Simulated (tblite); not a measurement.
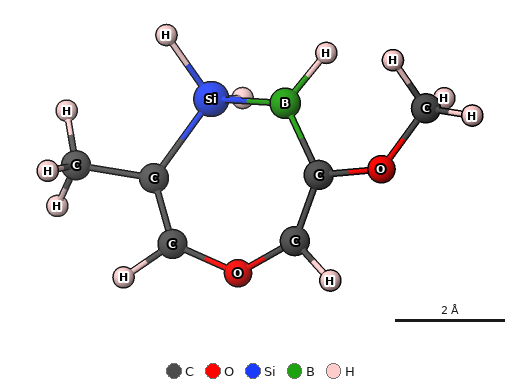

The input geometry (ball-and-stick view, seen at a tilt).

## C₆H₁₁BO₂Si: geometry relaxation

System: C₆H₁₁BO₂Si.
Method: GFN2-xTB geometry optimisation, gas phase (tblite 0.8.0).

It belongs to a series of runs on one base structure; here: O inserted into a C-C bond.

### Input file
```
{"job": {"kind": "relax", "xc": "GFN2-xTB", "basis": "xTB"}, "charge": 0, "multiplicity": 1}
C      3.700700     0.367700     0.206700
O      2.805400    -0.700800     0.290900
C      1.435500    -0.580800     0.068100
C      0.805900    -1.708200    -0.184800
O     -0.472800    -2.097200    -0.442900
C     -1.650600    -1.451700    -0.145000
C     -1.983900    -0.151100    -0.133400
C     -3.375800     0.184800     0.270900
Si    -0.957800     1.320900    -0.535800
B      0.822300     0.857400     0.123100
H      4.728800     0.045400     0.425100
H      3.382700     1.162400     0.942300
H      3.635200     0.797700    -0.802700
H      1.518100    -2.564100    -0.147300
H     -2.522300    -2.048400     0.163100
H     -3.480300    -0.151000     1.340600
H     -3.580800     1.281100     0.162200
H     -4.072200    -0.349000    -0.409100
H     -1.448300     2.411600     0.331300
H     -0.943000     1.657000    -1.944000
H      1.644200     1.733200     0.039000
```

The first line tells a small driver script what to run in tblite; the rest is the geometry in Å.

Launched with:
```bash
OMP_NUM_THREADS=1 python <driver script> task.json out
```

### Log
```
step      E/eV     max force
  0    -801.08243    4.122
  1    -801.39868    2.097
  2    -801.56157    1.006
  3    -801.71200    0.902
  4    -801.79154    0.776
  5    -801.85805    0.458
  6    -801.87941    0.341
  7    -801.90299    0.394
  8    -801.92133    0.398
  9    -801.93449    0.227
 10    -801.94351    0.268
 11    -801.95319    0.300
 12    -801.96441    0.274
 13    -801.97551    0.258
 14    -801.98414    0.176
 15    -801.99044    0.178
 16    -801.99592    0.160
 17    -802.00145    0.194
 18    -802.00633    0.181
 19    -802.01031    0.212
 20    -802.01376    0.164
 21    -802.01663    0.120
 22    -802.01882    0.099
 23    -802.02034    0.112
 24    -802.02133    0.094
 25    -802.02203    0.086
 26    -802.02255    0.059
 27    -802.02298    0.059
 28    -802.02348    0.073
 29    -802.02416    0.084
 30    -802.02503    0.088
 31    -802.02600    0.094
 32    -802.02688    0.068
 33    -802.02769    0.091
 34    -802.02856    0.103
 35    -802.02950    0.085
 36    -802.03034    0.069
 37    -802.03105    0.057
 38    -802.03172    0.070
 39    -802.03242    0.075
 40    -802.03309    0.051
 41    -802.03358    0.055
 42    -802.03395    0.055
 43    -802.03438    0.059
 44    -802.03497    0.072
 45    -802.03570    0.063
 46    -802.03641    0.067
 47    -802.03710    0.067
 48    -802.03794    0.079
 49    -802.03901    0.091
 50    -802.04015    0.078
 51    -802.04118    0.069
 52    -802.04217    0.068
 53    -802.04338    0.080
 54    -802.04479    0.132
 55    -802.04584    0.099
 56    -802.04728    0.087
 57    -802.04823    0.069
 58    -802.04891    0.052
 59    -802.04955    0.047
 60    -802.05005    0.046
 61    -802.05038    0.041
 62    -802.05068    0.043
 63    -802.05098    0.049
 64    -802.05127    0.047
 65    -802.05157    0.043
 66    -802.05204    0.045
 67    -802.05236    0.048
 68    -802.05309    0.055
 69    -802.05379    0.071
 70    -802.05452    0.069
 71    -802.05519    0.069
 72    -802.05596    0.067
 73    -802.05684    0.067
 74    -802.05784    0.083
 75    -802.05900    0.072
 76    -802.06054    0.089
 77    -802.06241    0.112
 78    -802.06405    0.106
 79    -802.06536    0.179
 80    -802.06742    0.116
 81    -802.06904    0.065
 82    -802.07107    0.088
 83    -802.07253    0.105
 84    -802.07410    0.097
 85    -802.07581    0.072
 86    -802.07716    0.097
 87    -802.07767    0.152
 88    -802.07948    0.095
 89    -802.08108    0.085
 90    -802.08362    0.095
 91    -802.08529    0.094
 92    -802.08630    0.062
 93    -802.08712    0.051
 94    -802.08768    0.056
 95    -802.08842    0.084
 96    -802.08964    0.084
 97    -802.09097    0.060
 98    -802.09188    0.061
 99    -802.09263    0.056
100    -802.09325    0.055
101    -802.09387    0.057
102    -802.09453    0.060
103    -802.09520    0.065
104    -802.09582    0.075
105    -802.09661    0.062
106    -802.09778    0.063
107    -802.09857    0.064
108    -802.09968    0.060
109    -802.10058    0.060
110    -802.10152    0.070
111    -802.10252    0.071
112    -802.10336    0.110
113    -802.10430    0.135
114    -802.10554    0.067
115    -802.10652    0.041
116    -802.10699    0.048
117    -802.10744    0.052
118    -802.10790    0.045
119    -802.10846    0.043
120    -802.10904    0.041
121    -802.10948    0.034
122    -802.10976    0.035
123    -802.11000    0.032
124    -802.11024    0.033
125    -802.11046    0.030
126    -802.11063    0.029
127    -802.11077    0.024
128    -802.11089    0.026
129    -802.11104    0.026
130    -802.11123    0.026
131    -802.11141    0.036
132    -802.11156    0.034
133    -802.11169    0.023
134    -802.11181    0.024
135    -802.11195    0.024
136    -802.11209    0.024
137    -802.11217    0.025
138    -802.11224    0.020
139    -802.11231    0.018
140    -802.11241    0.020
141    -802.11252    0.033
142    -802.11265    0.036
143    -802.11277    0.028
144    -802.11290    0.022
145    -802.11306    0.031
146    -802.11323    0.028
147    -802.11339    0.027
148    -802.11352    0.025
149    -802.11365    0.020
150    -802.11377    0.022
151    -802.11386    0.018
152    -802.11391    0.013
153    -802.11394    0.011
154    -802.11398    0.015
155    -802.11403    0.017
156    -802.11407    0.015
157    -802.11411    0.012
158    -802.11413    0.012
159    -802.11415    0.013
160    -802.11417    0.010
```

### Trajectory as extended XYZ (Å, eV, eV/Å), 5 of the 161 frames kept, from step=0 to step=160
```
21
Properties=species:S:1:pos:R:3:forces:R:3 step=0 energy=-801.08243
C     3.7007    0.3677    0.2067   -0.8160   1.1540   0.3190
O     2.8054   -0.7008    0.2909    0.5070  -1.7370   0.2020
C     1.4355   -0.5808    0.0681    0.2540   4.0500   0.7210
C     0.8059   -1.7082   -0.1848   -0.5820  -2.6010  -0.2660
O    -0.4728   -2.0972   -0.4429    0.1040   0.0180   0.6010
C    -1.6506   -1.4517   -0.1450   -0.2330   1.0110   0.2690
C    -1.9839   -0.1511   -0.1334    0.0970  -0.5380  -0.3270
C    -3.3758    0.1848    0.2709   -0.8230   0.0630   0.3300
Si   -0.9578    1.3209   -0.5358    1.6420   0.2500   0.8670
B     0.8223    0.8574    0.1231    0.8890   0.0460  -1.3190
H     4.7288    0.0454    0.4251   -0.5920  -0.2290  -0.0570
H     3.3827    1.1624    0.9423    0.6360  -0.5140  -0.4860
H     3.6352    0.7977   -0.8027    0.3070   0.1060   0.0950
H     1.5181   -2.5641   -0.1473   -0.8720   0.0220  -0.4000
H    -2.5223   -2.0484    0.1631    0.9580  -0.8500  -0.3470
H    -3.4803   -0.1510    1.3406   -0.4690   0.4910  -1.0580
H    -3.5808    1.2811    0.1622    0.1410  -1.0990   0.3390
H    -4.0722   -0.3490   -0.4091    0.0970   0.2470   0.7330
H    -1.4483    2.4116    0.3313   -0.2910   0.1710  -0.2890
H    -0.9430    1.6570   -1.9440   -0.3040   0.1980  -0.4300
H     1.6442    1.7332    0.0390   -0.6500  -0.2590   0.5020
21
Properties=species:S:1:pos:R:3:forces:R:3 step=40 energy=-802.03309
C     3.7824    0.2935    0.1949   -0.0130   0.0070  -0.0090
O     2.8435   -0.7448    0.1400    0.0320  -0.0260   0.0050
C     1.4798   -0.4344    0.0192    0.0160  -0.0100  -0.0320
C     0.8090   -1.6124   -0.1728    0.0220   0.0100   0.0260
O    -0.4514   -2.0213   -0.2248    0.0000  -0.0410  -0.0130
C    -1.6403   -1.3911   -0.0256   -0.0070   0.0100   0.0110
C    -2.0243   -0.1155   -0.0657   -0.0140   0.0160   0.0080
C    -3.4751    0.1493    0.2395   -0.0020   0.0200  -0.0060
Si   -0.8993    1.3417   -0.5063   -0.0200   0.0160  -0.0110
B     0.9322    0.9815    0.0299   -0.0420   0.0210  -0.0100
H     4.7527   -0.1984    0.2738   -0.0310   0.0230  -0.0050
H     3.6312    0.9363    1.0679    0.0200  -0.0070   0.0060
H     3.7598    0.9085   -0.7111   -0.0070   0.0230  -0.0020
H     1.4493   -2.4913   -0.2359    0.0040  -0.0330  -0.0030
H    -2.3744   -2.1732    0.1609    0.0000  -0.0180   0.0070
H    -3.7033   -0.0987    1.2768    0.0190   0.0160  -0.0260
H    -3.7145    1.1952    0.0781    0.0010   0.0010  -0.0120
H    -4.1224   -0.4550   -0.3953    0.0210   0.0120   0.0130
H    -1.5676    2.4984    0.1360    0.0310  -0.0160  -0.0270
H    -1.1218    1.5726   -1.9573   -0.0050  -0.0020   0.0510
H     1.6457    1.8760    0.2963   -0.0250  -0.0200   0.0290
21
Properties=species:S:1:pos:R:3:forces:R:3 step=80 energy=-802.06742
C     3.7184    0.3553    0.0960    0.0130   0.0210  -0.0070
O     2.8405   -0.7350    0.0371   -0.0020  -0.0180   0.0110
C     1.4642   -0.4843    0.0403   -0.0090   0.0010   0.0370
C     0.8070   -1.6639   -0.1593    0.0060  -0.0150  -0.0690
O    -0.4602   -2.0733   -0.1625   -0.0020   0.0220  -0.0150
C    -1.6332   -1.4067   -0.0108    0.0150  -0.0170   0.0210
C    -1.9892   -0.1244   -0.1114   -0.0090  -0.0150  -0.0300
C    -3.4283    0.1958    0.1827   -0.0060   0.0270   0.0010
Si   -0.8440    1.3248   -0.5163    0.0150  -0.0260   0.0400
B     0.8713    0.8959    0.2813    0.0820   0.0670   0.0470
H     4.6968   -0.0500   -0.1663   -0.0140   0.0650   0.0190
H     3.7645    0.7899    1.1004    0.0010  -0.0220   0.0110
H     3.4399    1.1441   -0.6118    0.0140  -0.0400  -0.0290
H     1.4459   -2.5389   -0.2547    0.0030  -0.0390  -0.0100
H    -2.3894   -2.1636    0.1949    0.0060   0.0140  -0.0090
H    -3.5722    0.2873    1.2606   -0.0380   0.0230  -0.0460
H    -3.6992    1.1411   -0.2770   -0.0600  -0.0170   0.0000
H    -4.0965   -0.5822   -0.1860    0.0330   0.0230   0.0510
H    -1.5787    2.5107   -0.0302    0.0160   0.0230   0.0280
H    -0.8598    1.5118   -1.9843   -0.0210  -0.0520  -0.0270
H     1.4931    1.6826    0.8956   -0.0430  -0.0220  -0.0240
21
Properties=species:S:1:pos:R:3:forces:R:3 step=120 energy=-802.10904
C     3.6786    0.3802    0.1003   -0.0040   0.0000  -0.0080
O     2.8347   -0.7413    0.0911    0.0110  -0.0020  -0.0170
C     1.4545   -0.5119    0.0676   -0.0010  -0.0140   0.0110
C     0.8104   -1.6615   -0.2896    0.0020   0.0110   0.0020
O    -0.4602   -2.0685   -0.3083    0.0160   0.0050  -0.0230
C    -1.6263   -1.4140   -0.0654    0.0130   0.0050   0.0270
C    -1.9756   -0.1272   -0.0949    0.0150  -0.0220  -0.0260
C    -3.3969    0.2290    0.2162   -0.0010   0.0170  -0.0020
Si   -0.8123    1.3108   -0.4809    0.0090   0.0200   0.0120
B     0.8410    0.8366    0.4204    0.0020   0.0020  -0.0140
H     4.6779    0.0074   -0.1272   -0.0220  -0.0170   0.0230
H     3.6947    0.8714    1.0787    0.0020  -0.0040  -0.0110
H     3.3843    1.1104   -0.6616   -0.0190   0.0180   0.0190
H     1.4478   -2.5214   -0.4861   -0.0170  -0.0010   0.0130
H    -2.3749   -2.1807    0.1270   -0.0160   0.0030  -0.0120
H    -3.4394    0.8538    1.1069    0.0010  -0.0060   0.0080
H    -3.8104    0.8100   -0.6059   -0.0230  -0.0120   0.0040
H    -4.0155   -0.6515    0.3757   -0.0140  -0.0220   0.0170
H    -1.5540    2.5173   -0.0556    0.0310  -0.0200  -0.0190
H    -0.7666    1.4204   -1.9564   -0.0030   0.0160  -0.0020
H     1.3994    1.5475    1.1667    0.0170   0.0240   0.0000
21
Properties=species:S:1:pos:R:3:forces:R:3 step=160 energy=-802.11417
C     3.6947    0.3589    0.1559    0.0030   0.0030   0.0000
O     2.8356   -0.7438    0.0477    0.0020   0.0010   0.0040
C     1.4577   -0.4986    0.0250    0.0010  -0.0010   0.0000
C     0.8078   -1.6520   -0.3111   -0.0030   0.0000  -0.0020
O    -0.4616   -2.0554   -0.3441   -0.0030  -0.0060   0.0000
C    -1.6287   -1.4098   -0.0798    0.0030   0.0010   0.0000
C    -1.9858   -0.1253   -0.0985   -0.0010   0.0010   0.0000
C    -3.4033    0.2160    0.2481    0.0000   0.0020   0.0010
Si   -0.8322    1.3162   -0.5090   -0.0030  -0.0070  -0.0060
B     0.8567    0.8651    0.3358    0.0010  -0.0020   0.0020
H     4.6931   -0.0208   -0.0605    0.0000  -0.0020   0.0020
H     3.6862    0.7852    1.1645   -0.0010  -0.0010   0.0000
H     3.4372    1.1438   -0.5638   -0.0010   0.0020   0.0000
H     1.4434   -2.5175   -0.4889   -0.0020   0.0030  -0.0040
H    -2.3711   -2.1823    0.1159    0.0010   0.0080   0.0010
H    -3.4249    0.8973    1.0969   -0.0010  -0.0040   0.0010
H    -3.8699    0.7291   -0.5910    0.0010  -0.0010   0.0030
H    -3.9909   -0.6675    0.4924    0.0050   0.0010   0.0010
H    -1.5569    2.5200   -0.0537    0.0000   0.0020  -0.0030
H    -0.8386    1.4423   -1.9843    0.0000   0.0000  -0.0010
H     1.4427    1.6159    1.0208   -0.0030   0.0010   0.0010
```

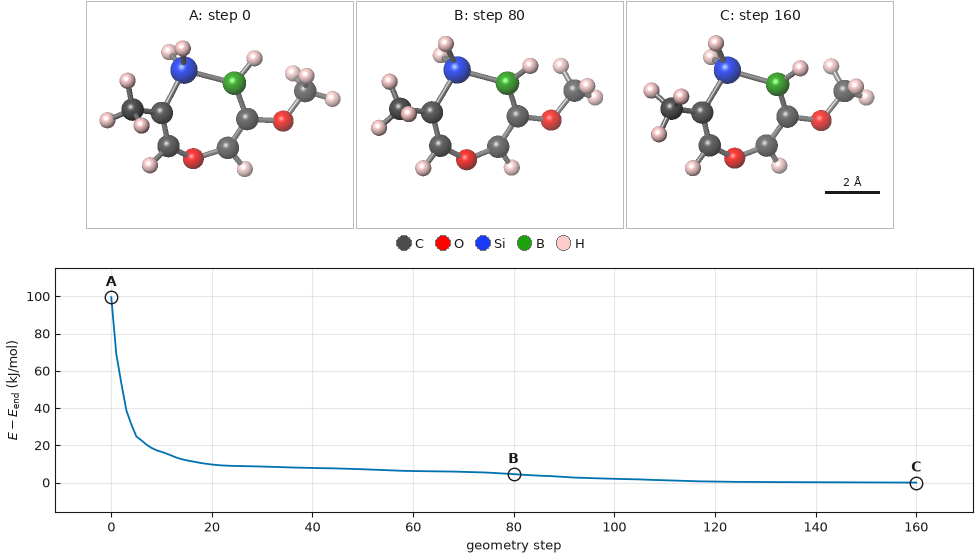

Frames of the relaxation (ball-and-stick view, seen at a tilt) above the curves, on which the letters mark them (steps are counted from 0).

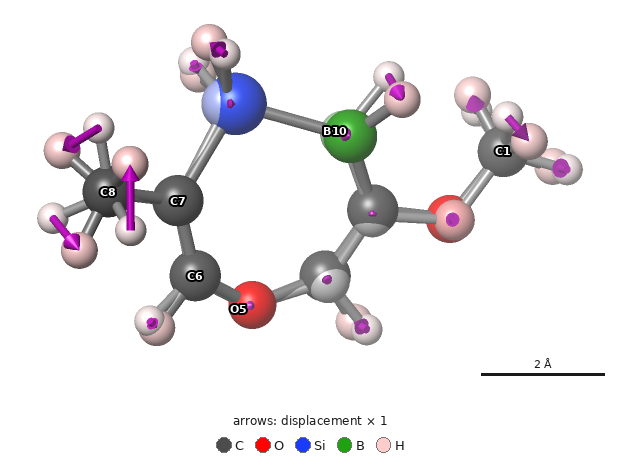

Start (faint) and end (solid) with the displacements as pink arrows, at true length (ball-and-stick view, seen at a tilt). The two geometries are laid on each other by the best rigid fit. H16 moves most after the best rigid fit: 1.08 Å. Largest moves by element: H 1.08 Å, O 0.25 Å, B 0.22 Å, C 0.14 Å, Si 0.13 Å. Among the contacts that change: C7–Si9 1.839 → 1.891 Å, C3–C4 1.316 → 1.366 Å, C3–B10 1.564 → 1.522 Å, C8–H16 1.126 → 1.089 Å. Among the angles that change: B10–Si9–H19 106.2° → 118.8°, O5–C6–H15 119.0° → 106.5°, C7–C6–H15 109.0° → 120.2°. Over 160 geometry steps the energy falls by 99.5 kJ/mol. The largest force component goes from 4 to 0.008 eV/Å. (Atoms are counted from 1 in the order of the input.)

### Summary

- outcome: converged
- total energy: −802.1142 eV
- hardware: 1 CPU thread, shared host
- wall time: 1.2 s
- peak memory: 0.18 GiB

Hardware used: one thread of Arm Neoverse V2. The machine was shared with other jobs.
